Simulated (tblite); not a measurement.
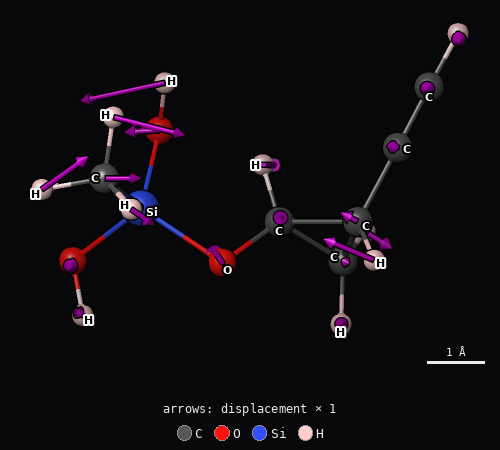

This is a relaxation of C$_{6}$H$_{10}$O$_{3}$Si. The starting structure is drawn; purple arrows show the displacements, at their true length. The two geometries are superimposed by the best rigid fit.

The picture is a ball-and-stick view, seen at a tilt.

The calculation used GFN2-xTB geometry optimisation, gas phase in tblite 0.8.0. 

**Which element moves most?**

Hydrogen: up to 1.65 Å, against 0.91 Å for oxygen.

**What did the optimiser do to the structure, and how much energy did it gain?**

After 148 geometry steps the energy has fallen by 121.5 kJ/mol. The largest move after the best rigid fit is that of an H atom, 1.65 Å. Largest moves by element: H 1.65 Å, O 0.91 Å, C 0.69 Å, Si 0.18 Å. Near-neighbour distances that change, for instance: O–Si 1.740 → 1.625 Å, O–Si 1.724 → 1.629 Å, C–C 1.481 → 1.425 Å, C–H 1.130 → 1.079 Å. Bond angles that change, for instance: C–O–Si 107.0° → 126.5°, Si–O–H 109.1° → 119.6°, Si–O–H 112.1° → 120.2°. Among other motions, torsion angles change about O–Si by about 80°, C–O by about 55°, O–Si by about 55°. Cost: 1.5 s on 1 thread of Arm Neoverse V1, with other jobs on the host.
